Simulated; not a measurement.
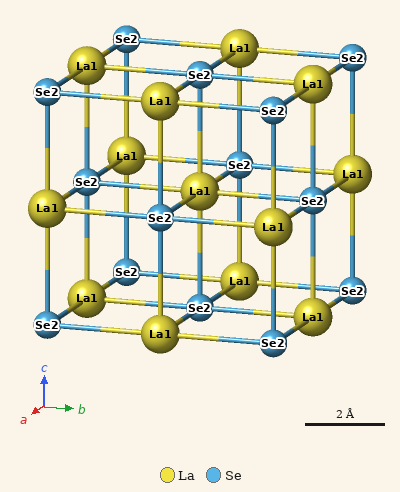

Fig. 1: The structure (ball-and-stick view of the cell 4 times as large as that of the calculation, set on its symmetry axes, seen slightly off an axis; atoms are numbered from 1 in the order of the input). An atom can appear more than once, as a periodic image. Near neighbours in the periodic cell (some may lie outside the picture): La has 6 Se at 3.03 Å; Se has 6 La at 3.03 Å.

**Single-point calculation of LaSe**

The run: single-point calculation of LaSe (Fm-3m, 2 atoms in the cell). Method and program: DFT PBE, scalar-relativistic, plane waves, PAW, no spin polarisation.

The structure was built on a prototype by a generator; it need not be a known phase. Figures and captions count atoms from 1; the log counts them from 0 in places.

The program's output:
```
Engine: dft, x86_64-unknown-linux-gnu
Pseudopotentials: kind: paw
Pseudopotential: La, paw, valence charge 11, recommended cutoff 420 eV (normal), La.paw
Pseudopotential: Se, paw, valence charge 16, recommended cutoff 420 eV (normal), Se.paw
Functional definition: PBE
  parameter kappa = 0.804
  parameter beta = 0.06672455060314922
  exchange = pbe_x(kappa = kappa, mu = beta*pi^2/3)
  correlation = pbe_c(beta = beta)
Crystal: 2 atoms, lattice volume = 55.859 Å³
Basis set: ecut = 420 eV, 1067 PW (Γ), exchange–correlation on 60×60×60 points (8 copies of the dense FFT grid, shifted against one another)
Bands: 18, of which v1, the nominal top of the filled ones, is band 14 counted from 1 (13 counted from 0)
Symmetry: 48 space group operations
Space group: Fm-3m (ITA 225), of the structure as read, at distance tolerance 3.8e-5 Å
k-points: 16 of 216
Non-local potential: La, projectors of the file, l = 0: 3, l = 1: 2, l = 2: 2, l = 3: 3
Non-local potential: Se, projectors of the file, l = 0: 2, l = 1: 2, l = 2: 3, l = 3: 1
PAW form: soft (Blöchl's): semilocal exchange-correlation on the pseudo side does not see the compensation charge
PAW one-centre angular grid: La, 590 points (default); XC on 64 Gauss nodes
PAW one-centre angular grid: Se, 590 points (default); XC on 64 Gauss nodes
Initial density: superposition of atomic densities (neutral atoms: chi_scale 0, normalization atom), corrected by the library's trained network
Initial wavefunctions: pseudopotential atomic-orbital guess
Functional: x = pbe(κ = 0.804, μ = 0.2195149727645171), c = pbe(β = 0.06672455060314922)
SCF iter   1: F=—  HF=-11723.178687 eV  |F-HF|=—  |Δ(HF+E_count)|=         —  Δρ=1.58e-3  dr2=1.43e-3  ethr=1.77e-3  ⟨swp⟩=4.1  Hψ=1129  notcnv=0
preconditioner: auto → Kerker (q_TF=auto, 2.417 Å⁻¹)  [metal: Δε(μ)=0.030 eV  Ē_g=11.610 eV  σ=0.100 eV  W_gap=0.17  n_scr=14 (ndim 8)  ℏωp=19.2 eV  f_vac=0.000  D(μ)=1.10/eV (n_scr^D=8)]
SCF iter   2: F=—  HF=-11723.177771 eV  |F-HF|=—  |Δ(HF+E_count)|=   9.16e-4  Δρ=6.94e-4  dr2=2.39e-4  ethr=5.30e-6  ⟨swp⟩=2.0  Hψ=624  notcnv=0  defer=2
SCF iter   3: F=—  HF=-11723.177753 eV  |F-HF|=—  |Δ(HF+E_count)|=   1.85e-5  Δρ=1.76e-4  dr2=1.74e-5  ethr=8.84e-7  ⟨swp⟩=2.2  Hψ=483  notcnv=0  defer=2
SCF iter   4: F=—  HF=-11723.177753 eV  |F-HF|=—  |Δ(HF+E_count)|=   4.65e-7  Δρ=9.13e-5  dr2=6.04e-6  ethr=6.45e-8  ⟨swp⟩=2.0  Hψ=501  notcnv=0  defer=2
SCF iter   5: F=—  HF=-11723.177755 eV  |F-HF|=—  |Δ(HF+E_count)|=   1.63e-6  Δρ=3.33e-5  dr2=7.66e-7  ethr=2.24e-8  ⟨swp⟩=2.1  Hψ=358  notcnv=0  defer=2
SCF iter   6: F=-11723.177755 eV  HF=-11723.177755 eV  |F-HF|=3.16e-8  |Δ(HF+E_count)|=   2.85e-7  Δρ=9.96e-6  dr2=7.10e-8  ethr=3.70e-10  ⟨swp⟩=4.0  Hψ=1171  notcnv=0
SCF 1 converged in 6 iterations: F = -11723.177755 eV  dr2 = 7.10e-8
  greatest PAW one-centre occupation: 1.000 electrons in one spin orbital (limit 2), on the Se atom at site 1 (counted from 0), in its partial waves of l = 2
```

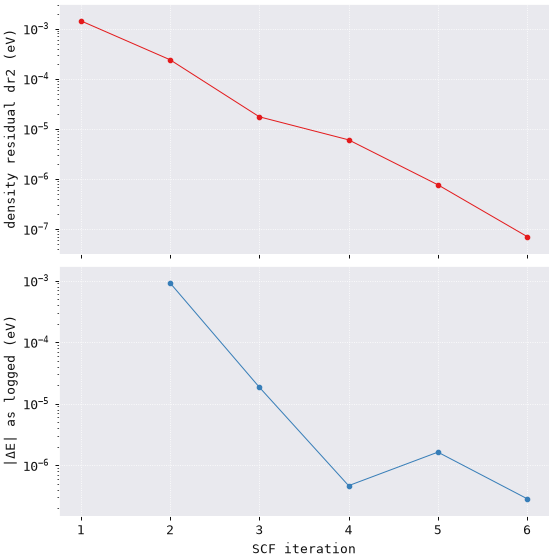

Fig. 2: Convergence of the self-consistent field: density residual dr2 and size of the energy change against the SCF iteration. The residual falls at every step.

```
SCF converged after 6 iterations
Free energy (F): -11723.177755 eV
Harris-Foulkes:  -11723.177755 eV  (|F-HF|=3.16e-8)
Internal energy: -11723.172155 eV  (E = F + TS)
E sigma→0 (E₀):  -11723.174955 eV
Entropy (-TS):   -0.005600 eV (-2.800 meV/atom)
Fermi energy:    12.249961 eV
--- Per-component energies (eV) ---
  E_band       = -378.261137
  E_kinetic    = 312.558549
  E_local      = -2815.306549  (includes V_loc(G=0)·N_el)
  E_nonlocal   = -499.536066
  E_hartree    = 1358.329975
  E_xc         = -244.816899
  E_vxc        = -247.540478  (∫ρ·V_xc dr)
  E_paw        = -7328.408440  (= ΣΔE_a)
  E_vpaw       = 154.900685  (= ΣTr[D̂ρ^β])
  E_aug_tail   = -0.000579  (compensation charges beyond the density's cutoff)
  E_ewald      = -2505.992146
  E_smearing   = -0.005600  (= −TS)
  E_closure    = 0.000000  (closes the sum)
  Σ components = -11723.177755   (vs F -11723.177755, Δ=0.00e0)
--- Forces (eV/Å), atoms counted from 1 ---
  atom   1  La     0.00000000    -0.00000000    -0.00000000
  atom   2  Se     0.00000000    -0.00000000    -0.00000000
  max |Σ_I F_I| component: 7.76e-30 eV/Å
--- Stress (GPa, compression-positive) ---
        1.281494       0.000000      -0.000000
        0.000000       1.281494      -0.000000
        0.000000       0.000000       1.281494
  P = ⅓ Tr σ = 1.2815 GPa (12.815 kbar)
--- Band table (eV; the first three rows and the last of 16) ---
  k-point 0: bands = ["-36.3236", "-36.3236", "-36.3145", "-36.3145", "-36.3145", "-21.1250", "-4.7129", "-4.7129", "-4.7129", "-1.9930", "9.1975", "9.1975", "9.1975", "12.2710", "12.2710", "12.2710", "13.1578", "13.1578"]
  k-point 1: bands = ["-36.3236", "-36.3236", "-36.3145", "-36.3145", "-36.3145", "-21.1127", "-5.0129", "-4.7217", "-4.7217", "-1.6147", "8.2808", "8.6823", "8.6823", "12.2332", "12.6153", "12.6153", "13.5303", "13.5303"]
  k-point 2: bands = ["-36.3236", "-36.3236", "-36.3145", "-36.3145", "-36.3145", "-21.0879", "-5.4754", "-4.7390", "-4.7390", "-0.9793", "7.0364", "7.9629", "7.9629", "12.6124", "13.2405", "13.2405", "13.6896", "13.6896"]
  k-point 15: bands = ["-36.3237", "-36.3235", "-36.3145", "-36.3144", "-36.3144", "-21.0595", "-5.1433", "-5.0471", "-4.9913", "-1.4960", "7.9464", "8.3911", "8.5744", "11.6458", "13.2544", "13.5987", "13.6504", "13.6766"]
```

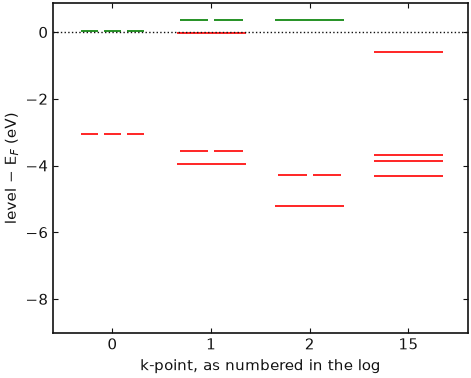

Fig. 3: Kohn–Sham levels near the Fermi level (dotted) at the few k-points that the log prints; levels within 0.02 eV of each other stand side by side. The system is metallic on the full mesh.

The run was set up as follows.

Input file:
```yaml
crystal:
  lattice:
    - [0.0, 3.03404667, 3.03404667]
    - [3.03404667, 0.0, 3.03404667]
    - [3.03404667, 3.03404667, 0.0]
  atoms:
    - { symbol: La, position: [0.5, 0.5, 0.5] }
    - { symbol: Se, position: [0.0, 0.0, 0.0] }
basis:
  ecutwfc: 420
kpoints:
  mp_grid: { grid: [6, 6, 6] }
hamiltonian:
  xc: pbe
scf:
  occupations: { method: gaussian, width: 0.1 }
output:
  forces: true
  stress: true
  eigenvalues: true
```

Launched with:
```bash
dft run input.yaml --threads 8 --pin off --max-ram 14336MiB --backend cpu --events-out ev --progress --plain --runs-dir out
```

Results in brief:

- outcome: converged
- space group (tolerance 0.01 Å): Fm-3m (225)
- electrons treated: 27
- free energy: −11723.1778 eV
- Fermi energy: 12.250 eV
- gap on the k-point mesh: none (metallic)
- pressure: 1.28 GPa
- largest force (length of the vector): under 0.001 eV/Å
- hardware: 8 threads of Intel Xeon (Sapphire Rapids), 32 GiB of memory available, shared host
- peak memory: 0.45 GiB

Timing: the PBE single point behind this (2 atoms in its input) needed 0.31 s (wall time) on 8 threads of Intel Xeon Platinum 8488C (Sapphire Rapids). The machine was shared with other jobs. The program was a development build.
